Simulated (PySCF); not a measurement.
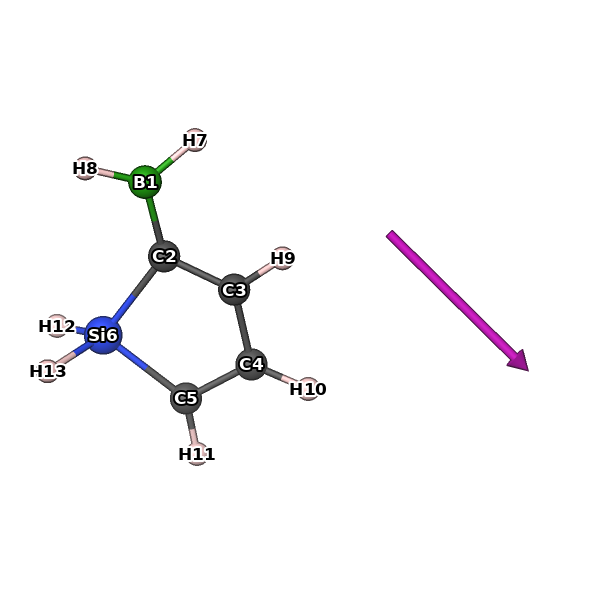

The arrow beside the molecule shows the direction of the dipole moment, from the negative to the positive end (its length means nothing). Geometry: a frame of a GFN2-xTB molecular-dynamics simulation, not a minimum. Properties computed with PBE0/pcSseg-1, gas phase (PySCF 2.14.0).

### How large is the dipole moment?

1.60 D; it points from the side of H8 to the side of H10 (the outermost atoms at the two ends).

Run time: the PBE0/pcSseg-1 NMR shielding run behind this (13 atoms in its input) needed 35 s of wall time on one thread (processor not recorded).
